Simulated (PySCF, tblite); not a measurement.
# C5H28GeO3Si4, a solvent cluster: infrared bands, NMR shifts and interaction energy, part 3 of 3

tblite 0.8.0 and PySCF 2.14.0. Atoms count from 0, parts from 1. The steps go on from the part before.

## 5. Interaction energy: PBE0-D3(BJ)/def2-SVP

The job: settings as JSON, then the geometry in Å.

```
{"job": {"kind": "inter", "xc": "PBE0", "basis": "def2-SVP", "disp": "d3bj", "pairs": true}, "charge": 0, "multiplicity": 1, "parts": [{"atoms": "0-22", "charge": 0, "multiplicity": 1}, {"atoms": "23-28", "charge": 0, "multiplicity": 1}, {"atoms": "29-34", "charge": 0, "multiplicity": 1}, {"atoms": "35-40", "charge": 0, "multiplicity": 1}]}
C     -0.366858    -2.950785     1.196592
C     -1.432821    -2.012235     1.743290
Ge    -1.952960    -0.619339     0.410861
Si    -0.027905     0.716838    -0.091025
Si    -0.680258     2.884766    -0.680316
Si     1.284908    -0.404033    -1.671520
Si     1.104353     0.885662     1.962322
H     -0.098557    -3.715732     1.925303
H     -0.725852    -3.452337     0.298393
H      0.536542    -2.400000     0.934148
H     -2.308109    -2.595617     2.036994
H     -1.059000    -1.534447     2.651452
H     -3.119273     0.109447     1.080643
H     -2.664061    -1.403327    -0.668133
H     -1.840832     3.375896     0.079577
H      0.401294     3.837790    -0.412422
H     -1.044628     3.115894    -2.083962
H      1.703633     0.446721    -2.786363
H      0.731850    -1.649269    -2.202759
H      2.543560    -0.804916    -1.014679
H      0.224456     1.224291     3.087362
H      1.805687    -0.340108     2.359722
H      2.126262     1.937017     1.917450
C     -1.011567     0.803105    -4.281502
O     -1.110606     0.194870    -3.013435
H     -0.862093     1.882525    -4.192936
H     -0.147108     0.367043    -4.779188
H     -1.905606     0.610387    -4.881005
H     -1.870318     0.575006    -2.539871
C     -2.150836    -3.370725    -3.098287
O     -2.673597    -2.111575    -3.431064
H     -1.842573    -3.412176    -2.047041
H     -2.943233    -4.100287    -3.262033
H     -1.292976    -3.631081    -3.728138
H     -1.978440    -1.445088    -3.290962
C     -4.506857     0.454838    -2.111738
O     -3.357132     1.132652    -1.626657
H     -5.064524     1.085875    -2.808946
H     -4.155107    -0.437062    -2.626769
H     -5.157184     0.154845    -1.288047
H     -3.637338     1.917401    -1.145863
```

Method: PBE0-D3(BJ)/def2-SVP interaction energy, counterpoise and uncorrected, gas phase.

The log of the run:

```text
part 1, own basis, geometry of the cluster
coarse grid: 82976 points
cycle   1  E = -3319.2212710261  dE = -7.253e-01  |g| = 4.592e-01  |ddm| = 4.378e+00
cycle   2  E = -3319.2029689121  dE =  1.830e-02  |g| = 5.344e-01  |ddm| = 8.862e-01
cycle   3  E = -3319.2629249198  dE = -5.996e-02  |g| = 4.636e-02  |ddm| = 5.385e-01
cycle   4  E = -3319.2634666677  dE = -5.417e-04  |g| = 2.246e-02  |ddm| = 7.458e-02
cycle   5  E = -3319.2635871192  dE = -1.205e-04  |g| = 3.155e-03  |ddm| = 2.385e-02
cycle   6  E = -3319.2635898011  dE = -2.682e-06  |g| = 8.231e-04  |ddm| = 5.511e-03
final grid: 169112 points
cycle   7  E = -3319.2633976128  dE = -1.614e-07  |g| = 9.710e-04  |ddm| = 5.060e-03
cycle   8  E = -3319.2633974736  dE =  1.392e-07  |g| = 1.229e-03  |ddm| = 3.197e-03
cycle   9  E = -3319.2633979469  dE = -4.734e-07  |g| = 8.295e-05  |ddm| = 1.660e-03
cycle  10  E = -3319.2633979483  dE = -1.375e-09  |g| = 1.041e-05  |ddm| = 9.286e-05
cycle  11  E = -3319.2633979483  dE = -2.638e-11  |g| = 6.643e-06  |ddm| = 2.446e-05
converged SCF energy = -3319.2633979483

part 2, own basis, geometry of the cluster
coarse grid: 4656 points
cycle   1  E = -115.4141384498  dE =  5.911e-02  |g| = 5.715e-01  |ddm| = 2.148e+00
cycle   2  E = -115.3652721026  dE =  4.887e-02  |g| = 7.725e-01  |ddm| = 1.018e+00
cycle   3  E = -115.4761411370  dE = -1.109e-01  |g| = 4.043e-02  |ddm| = 6.081e-01
cycle   4  E = -115.4764255030  dE = -2.844e-04  |g| = 1.618e-02  |ddm| = 3.748e-02
cycle   5  E = -115.4764873821  dE = -6.188e-05  |g| = 3.535e-03  |ddm| = 1.550e-02
cycle   6  E = -115.4764901619  dE = -2.780e-06  |g| = 1.882e-04  |ddm| = 2.730e-03
final grid: 43904 points
cycle   7  E = -115.4978132838  dE = -1.003e-05  |g| = 6.887e-03  |ddm| = 1.393e-02
cycle   8  E = -115.4978070265  dE =  6.257e-06  |g| = 8.998e-03  |ddm| = 1.047e-02
cycle   9  E = -115.4978231214  dE = -1.609e-05  |g| = 5.888e-04  |ddm| = 5.951e-03
cycle  10  E = -115.4978231967  dE = -7.531e-08  |g| = 6.348e-05  |ddm| = 5.315e-04
cycle  11  E = -115.4978231975  dE = -8.142e-10  |g| = 8.608e-06  |ddm| = 4.981e-05
converged SCF energy = -115.4978231975

part 3, own basis, geometry of the cluster
coarse grid: 4656 points
cycle   1  E = -115.4146280901  dE =  6.436e-02  |g| = 5.706e-01  |ddm| = 2.150e+00
cycle   2  E = -115.3661391006  dE =  4.849e-02  |g| = 7.707e-01  |ddm| = 1.019e+00
cycle   3  E = -115.4764697683  dE = -1.103e-01  |g| = 3.991e-02  |ddm| = 6.087e-01
cycle   4  E = -115.4767458762  dE = -2.761e-04  |g| = 1.584e-02  |ddm| = 3.670e-02
cycle   5  E = -115.4768049543  dE = -5.908e-05  |g| = 3.587e-03  |ddm| = 1.529e-02
cycle   6  E = -115.4768078270  dE = -2.873e-06  |g| = 1.903e-04  |ddm| = 2.780e-03
final grid: 43904 points
cycle   7  E = -115.4980474737  dE = -1.002e-05  |g| = 6.484e-03  |ddm| = 1.320e-02
cycle   8  E = -115.4980422735  dE =  5.200e-06  |g| = 8.369e-03  |ddm| = 9.883e-03
cycle   9  E = -115.4980563215  dE = -1.405e-05  |g| = 5.747e-04  |ddm| = 5.562e-03
cycle  10  E = -115.4980563927  dE = -7.114e-08  |g| = 6.542e-05  |ddm| = 5.184e-04
cycle  11  E = -115.4980563935  dE = -8.361e-10  |g| = 8.463e-06  |ddm| = 4.996e-05
converged SCF energy = -115.4980563935

part 4, own basis, geometry of the cluster
coarse grid: 4656 points
cycle   1  E = -115.4135526019  dE =  5.433e-02  |g| = 5.738e-01  |ddm| = 2.146e+00
cycle   2  E = -115.3644916603  dE =  4.906e-02  |g| = 7.746e-01  |ddm| = 1.017e+00
cycle   3  E = -115.4757967113  dE = -1.113e-01  |g| = 4.131e-02  |ddm| = 6.072e-01
cycle   4  E = -115.4760965622  dE = -2.999e-04  |g| = 1.667e-02  |ddm| = 3.879e-02
cycle   5  E = -115.4761627618  dE = -6.620e-05  |g| = 3.465e-03  |ddm| = 1.586e-02
cycle   6  E = -115.4761654195  dE = -2.658e-06  |g| = 1.846e-04  |ddm| = 2.669e-03
final grid: 43904 points
cycle   7  E = -115.4976356732  dE = -9.275e-06  |g| = 6.866e-03  |ddm| = 1.292e-02
cycle   8  E = -115.4976293384  dE =  6.335e-06  |g| = 9.000e-03  |ddm| = 1.054e-02
cycle   9  E = -115.4976455908  dE = -1.625e-05  |g| = 5.983e-04  |ddm| = 5.965e-03
cycle  10  E = -115.4976456683  dE = -7.751e-08  |g| = 6.024e-05  |ddm| = 5.328e-04
cycle  11  E = -115.4976456690  dE = -7.210e-10  |g| = 8.276e-06  |ddm| = 4.665e-05
converged SCF energy = -115.4976456690

part 1, own basis, relaxed alone
coarse grid: 82976 points
cycle   1  E = -3319.2287693781  dE = -7.248e-01  |g| = 4.514e-01  |ddm| = 4.375e+00
cycle   2  E = -3319.2136827810  dE =  1.509e-02  |g| = 5.181e-01  |ddm| = 8.333e-01
cycle   3  E = -3319.2678731742  dE = -5.419e-02  |g| = 4.536e-02  |ddm| = 5.044e-01
cycle   4  E = -3319.2683903175  dE = -5.171e-04  |g| = 2.227e-02  |ddm| = 7.390e-02
cycle   5  E = -3319.2685140450  dE = -1.237e-04  |g| = 3.005e-03  |ddm| = 2.426e-02
cycle   6  E = -3319.2685164510  dE = -2.406e-06  |g| = 8.175e-04  |ddm| = 5.221e-03
final grid: 169112 points
cycle   7  E = -3319.2684194306  dE = -9.121e-08  |g| = 9.555e-04  |ddm| = 4.554e-03
cycle   8  E = -3319.2684193008  dE =  1.298e-07  |g| = 1.203e-03  |ddm| = 3.178e-03
cycle   9  E = -3319.2684197613  dE = -4.605e-07  |g| = 8.790e-05  |ddm| = 1.640e-03
cycle  10  E = -3319.2684197626  dE = -1.377e-09  |g| = 7.428e-06  |ddm| = 8.730e-05
cycle  11  E = -3319.2684197626  dE = -1.000e-11  |g| = 4.666e-06  |ddm| = 1.846e-05
converged SCF energy = -3319.2684197626

part 2, own basis, relaxed alone
coarse grid: 4656 points
cycle   1  E = -115.4146902557  dE =  6.766e-02  |g| = 5.716e-01  |ddm| = 2.151e+00
cycle   2  E = -115.3670526003  dE =  4.764e-02  |g| = 7.684e-01  |ddm| = 1.016e+00
cycle   3  E = -115.4764445934  dE = -1.094e-01  |g| = 4.013e-02  |ddm| = 6.062e-01
cycle   4  E = -115.4767249490  dE = -2.804e-04  |g| = 1.596e-02  |ddm| = 3.707e-02
cycle   5  E = -115.4767850891  dE = -6.014e-05  |g| = 3.534e-03  |ddm| = 1.534e-02
cycle   6  E = -115.4767878713  dE = -2.782e-06  |g| = 1.855e-04  |ddm| = 2.735e-03
final grid: 43904 points
cycle   7  E = -115.4981207408  dE = -9.017e-06  |g| = 6.490e-03  |ddm| = 1.228e-02
cycle   8  E = -115.4981155609  dE =  5.180e-06  |g| = 8.367e-03  |ddm| = 9.945e-03
cycle   9  E = -115.4981296709  dE = -1.411e-05  |g| = 5.736e-04  |ddm| = 5.568e-03
cycle  10  E = -115.4981297415  dE = -7.062e-08  |g| = 5.899e-05  |ddm| = 5.082e-04
cycle  11  E = -115.4981297422  dE = -6.650e-10  |g| = 7.921e-06  |ddm| = 4.547e-05
converged SCF energy = -115.4981297422

part 3, own basis, relaxed alone: E = -115.4981297422 (as before)

part 4, own basis, relaxed alone: E = -115.4981297422 (as before)

cluster
final grid: 300824 points
cycle   1  E = -3665.8000416830  dE = -4.471e-02  |g| = 8.896e-02  |ddm| = 1.225e+00
cycle   2  E = -3665.7991977447  dE =  8.439e-04  |g| = 1.177e-01  |ddm| = 2.237e-01
cycle   3  E = -3665.8021989245  dE = -3.001e-03  |g| = 1.127e-02  |ddm| = 1.233e-01
cycle   4  E = -3665.8022199098  dE = -2.099e-05  |g| = 5.378e-03  |ddm| = 1.585e-02
cycle   5  E = -3665.8022273169  dE = -7.407e-06  |g| = 1.308e-03  |ddm| = 6.825e-03
cycle   6  E = -3665.8022276484  dE = -3.314e-07  |g| = 4.299e-04  |ddm| = 1.658e-03
cycle   7  E = -3665.8022276857  dE = -3.734e-08  |g| = 6.373e-05  |ddm| = 3.997e-04
cycle   8  E = -3665.8022276866  dE = -8.740e-10  |g| = 2.255e-05  |ddm| = 9.913e-05
converged SCF energy = -3665.8022276866

part 1 in the basis of the cluster
final grid: 300824 points
cycle   1  E = -3319.2652619839  dE = -1.876e-03  |g| = 3.498e-03  |ddm| = 2.694e-01
cycle   2  E = -3319.2652678721  dE = -5.888e-06  |g| = 1.498e-03  |ddm| = 1.242e-02
cycle   3  E = -3319.2652682831  dE = -4.110e-07  |g| = 1.139e-03  |ddm| = 4.328e-03
cycle   4  E = -3319.2652687966  dE = -5.134e-07  |g| = 9.036e-05  |ddm| = 1.963e-03
cycle   5  E = -3319.2652687988  dE = -2.235e-09  |g| = 3.838e-05  |ddm| = 1.761e-04
cycle   6  E = -3319.2652687992  dE = -3.793e-10  |g| = 1.134e-05  |ddm| = 4.815e-05
converged SCF energy = -3319.2652687992

part 2 in the basis of the cluster
final grid: 300824 points
cycle   1  E = -115.5066728841  dE = -8.848e-03  |g| = 3.923e-02  |ddm| = 4.151e-01
cycle   2  E = -115.5065325257  dE =  1.404e-04  |g| = 5.169e-02  |ddm| = 7.181e-02
cycle   3  E = -115.5070274884  dE = -4.950e-04  |g| = 4.129e-03  |ddm| = 3.881e-02
cycle   4  E = -115.5070303434  dE = -2.855e-06  |g| = 1.849e-03  |ddm| = 4.416e-03
cycle   5  E = -115.5070312047  dE = -8.613e-07  |g| = 6.227e-05  |ddm| = 1.663e-03
cycle   6  E = -115.5070312059  dE = -1.250e-09  |g| = 1.621e-05  |ddm| = 9.397e-05
cycle   7  E = -115.5070312060  dE = -7.282e-11  |g| = 2.140e-06  |ddm| = 1.893e-05
converged SCF energy = -115.5070312060

part 3 in the basis of the cluster
final grid: 300824 points
cycle   1  E = -115.5031455816  dE = -5.086e-03  |g| = 2.250e-02  |ddm| = 5.394e-01
cycle   2  E = -115.5031399284  dE =  5.653e-06  |g| = 2.775e-02  |ddm| = 4.764e-02
cycle   3  E = -115.5032821342  dE = -1.422e-04  |g| = 2.704e-03  |ddm| = 2.458e-02
cycle   4  E = -115.5032834443  dE = -1.310e-06  |g| = 1.166e-03  |ddm| = 3.604e-03
cycle   5  E = -115.5032837804  dE = -3.361e-07  |g| = 6.405e-05  |ddm| = 1.026e-03
cycle   6  E = -115.5032837815  dE = -1.096e-09  |g| = 1.230e-05  |ddm| = 8.287e-05
cycle   7  E = -115.5032837815  dE = -3.928e-11  |g| = 1.030e-06  |ddm| = 1.589e-05
converged SCF energy = -115.5032837815

part 4 in the basis of the cluster
final grid: 300824 points
cycle   1  E = -115.5042431102  dE = -6.605e-03  |g| = 2.963e-02  |ddm| = 4.509e-01
cycle   2  E = -115.5042012752  dE =  4.183e-05  |g| = 3.740e-02  |ddm| = 5.364e-02
cycle   3  E = -115.5044591862  dE = -2.579e-04  |g| = 3.507e-03  |ddm| = 3.044e-02
cycle   4  E = -115.5044612519  dE = -2.066e-06  |g| = 1.507e-03  |ddm| = 3.650e-03
cycle   5  E = -115.5044618219  dE = -5.700e-07  |g| = 8.879e-05  |ddm| = 1.334e-03
cycle   6  E = -115.5044618239  dE = -2.026e-09  |g| = 1.503e-05  |ddm| = 1.005e-04
cycle   7  E = -115.5044618240  dE = -6.409e-11  |g| = 1.569e-06  |ddm| = 2.063e-05
converged SCF energy = -115.5044618240

parts 1 and 2 in the basis of the cluster
final grid: 300824 points
cycle   1  E = -3434.7722576646  dE = -1.602e-02  |g| = 7.774e-02  |ddm| = 7.127e-01
cycle   2  E = -3434.7711441553  dE =  1.114e-03  |g| = 1.104e-01  |ddm| = 1.788e-01
cycle   3  E = -3434.7736986955  dE = -2.555e-03  |g| = 7.224e-03  |ddm| = 1.022e-01
cycle   4  E = -3434.7737093425  dE = -1.065e-05  |g| = 2.896e-03  |ddm| = 1.029e-02
cycle   5  E = -3434.7737120539  dE = -2.711e-06  |g| = 6.296e-04  |ddm| = 4.507e-03
cycle   6  E = -3434.7737121713  dE = -1.174e-07  |g| = 1.725e-04  |ddm| = 9.803e-04
cycle   7  E = -3434.7737121781  dE = -6.828e-09  |g| = 4.275e-05  |ddm| = 2.145e-04
cycle   8  E = -3434.7737121786  dE = -5.057e-10  |g| = 1.175e-05  |ddm| = 6.232e-05
converged SCF energy = -3434.7737121786

parts 1 and 3 in the basis of the cluster
final grid: 300824 points
cycle   1  E = -3434.7679344412  dE = -7.673e-03  |g| = 3.117e-02  |ddm| = 6.876e-01
cycle   2  E = -3434.7678596390  dE =  7.480e-05  |g| = 3.954e-02  |ddm| = 7.363e-02
cycle   3  E = -3434.7682028657  dE = -3.432e-04  |g| = 3.476e-03  |ddm| = 4.182e-02
cycle   4  E = -3434.7682047297  dE = -1.864e-06  |g| = 1.692e-03  |ddm| = 5.233e-03
cycle   5  E = -3434.7682056077  dE = -8.779e-07  |g| = 2.759e-04  |ddm| = 2.477e-03
cycle   6  E = -3434.7682056327  dE = -2.498e-08  |g| = 6.128e-05  |ddm| = 4.673e-04
cycle   7  E = -3434.7682056336  dE = -9.113e-10  |g| = 2.088e-05  |ddm| = 9.795e-05
converged SCF energy = -3434.7682056336

parts 1 and 4 in the basis of the cluster
final grid: 300824 points
cycle   1  E = -3434.7710957680  dE = -1.164e-02  |g| = 5.476e-02  |ddm| = 6.962e-01
cycle   2  E = -3434.7706099394  dE =  4.858e-04  |g| = 7.520e-02  |ddm| = 1.402e-01
cycle   3  E = -3434.7719008800  dE = -1.291e-03  |g| = 5.597e-03  |ddm| = 7.934e-02
cycle   4  E = -3434.7719066779  dE = -5.798e-06  |g| = 2.427e-03  |ddm| = 8.315e-03
cycle   5  E = -3434.7719085719  dE = -1.894e-06  |g| = 5.316e-04  |ddm| = 3.730e-03
cycle   6  E = -3434.7719086288  dE = -5.686e-08  |g| = 1.232e-04  |ddm| = 6.313e-04
cycle   7  E = -3434.7719086314  dE = -2.624e-09  |g| = 2.635e-05  |ddm| = 1.537e-04
cycle   8  E = -3434.7719086316  dE = -1.710e-10  |g| = 5.704e-06  |ddm| = 4.264e-05
converged SCF energy = -3434.7719086316

parts 2 and 3 in the basis of the cluster
final grid: 300824 points
cycle   1  E = -231.0178893900  dE = -1.939e-02  |g| = 4.494e-02  |ddm| = 7.516e-01
cycle   2  E = -231.0179032034  dE = -1.381e-05  |g| = 5.410e-02  |ddm| = 9.417e-02
cycle   3  E = -231.0184375779  dE = -5.344e-04  |g| = 6.915e-03  |ddm| = 4.257e-02
cycle   4  E = -231.0184464556  dE = -8.878e-06  |g| = 2.510e-03  |ddm| = 8.302e-03
cycle   5  E = -231.0184477716  dE = -1.316e-06  |g| = 7.307e-04  |ddm| = 2.548e-03
cycle   6  E = -231.0184478713  dE = -9.970e-08  |g| = 1.660e-04  |ddm| = 7.245e-04
cycle   7  E = -231.0184478769  dE = -5.565e-09  |g| = 3.534e-05  |ddm| = 1.537e-04
cycle   8  E = -231.0184478772  dE = -2.892e-10  |g| = 3.123e-06  |ddm| = 3.526e-05
converged SCF energy = -231.0184478772

parts 2 and 4 in the basis of the cluster
final grid: 300824 points
cycle   1  E = -231.0192756864  dE = -2.120e-02  |g| = 4.673e-02  |ddm| = 6.590e-01
cycle   2  E = -231.0193214942  dE = -4.581e-05  |g| = 5.493e-02  |ddm| = 8.977e-02
cycle   3  E = -231.0198751445  dE = -5.537e-04  |g| = 7.419e-03  |ddm| = 4.500e-02
cycle   4  E = -231.0198854267  dE = -1.028e-05  |g| = 2.039e-03  |ddm| = 7.182e-03
cycle   5  E = -231.0198863822  dE = -9.556e-07  |g| = 7.097e-04  |ddm| = 2.372e-03
cycle   6  E = -231.0198864871  dE = -1.048e-07  |g| = 1.341e-04  |ddm| = 5.968e-04
cycle   7  E = -231.0198864901  dE = -3.010e-09  |g| = 5.227e-05  |ddm| = 1.312e-04
cycle   8  E = -231.0198864906  dE = -5.515e-10  |g| = 4.108e-06  |ddm| = 4.499e-05
converged SCF energy = -231.0198864906

parts 3 and 4 in the basis of the cluster
final grid: 300824 points
cycle   1  E = -231.0100626374  dE = -1.310e-02  |g| = 3.476e-02  |ddm| = 7.680e-01
cycle   2  E = -231.0100644862  dE = -1.849e-06  |g| = 4.270e-02  |ddm| = 7.172e-02
cycle   3  E = -231.0103996148  dE = -3.351e-04  |g| = 4.479e-03  |ddm| = 3.740e-02
cycle   4  E = -231.0104033665  dE = -3.752e-06  |g| = 1.734e-03  |ddm| = 5.798e-03
cycle   5  E = -231.0104041100  dE = -7.435e-07  |g| = 1.688e-04  |ddm| = 1.564e-03
cycle   6  E = -231.0104041160  dE = -6.042e-09  |g| = 6.630e-05  |ddm| = 2.062e-04
cycle   7  E = -231.0104041167  dE = -6.867e-10  |g| = 2.967e-05  |ddm| = 7.120e-05
converged SCF energy = -231.0104041167

Interaction energy (kcal/mol)
  counterpoise      -23.589
  uncorrected       -38.107
  dispersion part    -9.669
  deformation         3.505
  binding           -20.084

Decomposition of the uncorrected value (kcal/mol)
  electrostatic     -32.844
  Pauli              33.831
  orbital           -29.425
  dispersion         -9.669

Charge of each part in the cluster: -0.053 0.030 -0.015 0.038

Pairs (kcal/mol): 1-2 -4.097, 1-3 -1.545, 1-4 -3.802, 2-3 -5.924, 2-4 -6.162, 3-4 -2.216
  two-body sum -23.746, many-body rest 0.157
```

It took 18 min on 1 thread of Arm Neoverse N1, shared host; peak memory 1.9 GiB.

Contacts at this geometry (a selection, picked against the atoms' radii; other short pairs can be missing):

| atoms | distance (Å) | kind (by distance and angle) | angle (°) |
| --- | --- | --- | --- |
| H28···O36 | 1.83 | hydrogen bond | 175 |
| H34···O24 | 1.88 | hydrogen bond | 162 |
| Si5···O24 | 2.81 | tetrel bond | 176 |
| Ge2···O36 | 3.03 | tetrel bond | 166 |
| Si3···O24 | 3.16 | tetrel bond | 170 |
| H38···O30 | 2.38 | weak hydrogen bond | 160 |
| Si4···O36 | 3.34 | tetrel bond | 170 |

The decomposition goes in steps from the parts' own densities: electrostatics between them unchanged, then the rise on making their orbitals orthogonal (called Pauli here; it holds the exchange-correlation between the parts too, so it can be small or negative at long range), then orbital relaxation, then the dispersion term. Charges of the parts share the cluster's density out in proportion to the parts' own densities.

The SCF energies in the log hold no dispersion term; the tabulated energies do.

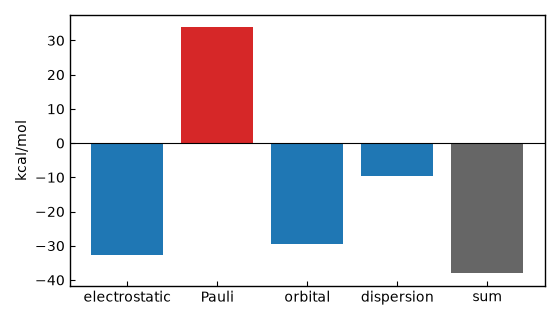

The terms of the uncorrected interaction energy.

The parts:

| part | SMILES | deformation (kcal/mol) | HOMO alone (eV) | charge in the cluster (e) |
| --- | --- | --- | --- | --- |
| 1 | C[CH2][GeH2][Si]([SiH3])([SiH3])[SiH3] | 2.96 | -7.73 | -0.053 |
| 2 | CO | 0.19 | -7.54 | 0.030 |
| 3 | CO | 0.05 | -7.54 | -0.015 |
| 4 | CO | 0.30 | -7.54 | 0.038 |

## 6. Outcome

This closing draws on all 3 parts.

| quantity | value |
| --- | --- |
| binding energy (GFN2-xTB) | -23.87 kcal/mol |
| strongest single infrared mode (GFN2-xTB) | 758 cm⁻¹ |
| $^{13}$C shifts against TMS (PBE0/pcSseg-1) | 53.1, 52.9, 50.9, 15.8, 12.4 ppm |
| $^{1}$H shifts against TMS (PBE0/pcSseg-1) | 4.52, 4.05, 4.01, 3.91, 3.82, 3.77, 3.74, 3.73, 3.70, 3.66, 3.65, 3.60, 3.59, 3.58 ppm and more |
| $^{73}$Ge shifts against GeMe4 (PBE0/pcSseg-1) | -187 ppm |
| $^{29}$Si shifts against TMS (PBE0/pcSseg-1) | -102.2, -102.4, -107.3, -152.7 ppm |
| $^{17}$O shifts against H2O (PBE0/pcSseg-1) | 33.1, 22.6, 2.8 ppm |
| largest proton shift on binding | H28, +4.09 ppm |
| interaction energy, counterpoise (PBE0-D3(BJ)/def2-SVP) | -23.59 kcal/mol |
| superposition error | 14.52 kcal/mol |
| binding energy (with deformation) | -20.08 kcal/mol |
| ΔG of binding, 298 K, 1 atm (xTB thermal terms) | +17.6 kcal/mol |

At its xTB geometry the search ends with the contact H28···O36 (hydrogen bond, 1.83 Å); 3 starts can't prove it the lowest minimum. Further contacts there: H34···O24 (hydrogen bond, 1.88 Å), Si5···O24 (tetrel bond, 2.81 Å). No mode is imaginary at GFN2-xTB; the softest lies at 22 cm⁻¹. At PBE0/pcSseg-1: Shielding is most anisotropic at Ge2 (span 167 ppm, paramagnetic term -1246 ppm). On binding (GIAO PBE0/pcSseg-1 NMR shielding, non-relativistic, gas phase), H28 moves most among the protons, 4.09 ppm downfield. Of the attraction, electrostatic 46 %, orbital 41 %, dispersion 13 %; Pauli repulsion takes back 33.83 kcal/mol. The terms sum to the uncorrected energy, so the orbital term holds the superposition error. The superposition error is 62 % of the corrected value, so this basis is small for the task. Pairs sum to -23.75 kcal/mol; the many-body rest, +0.16, is anticooperative. With harmonic xTB thermal terms the free energy of binding in the gas phase is about +17.6 kcal/mol; soft modes make that rough. The geometry is that of tight binding, not a minimum at this level, so the binding values are rough. Spin-orbit coupling is left out, which matters for shieldings and couplings at and beside the heavy atoms.
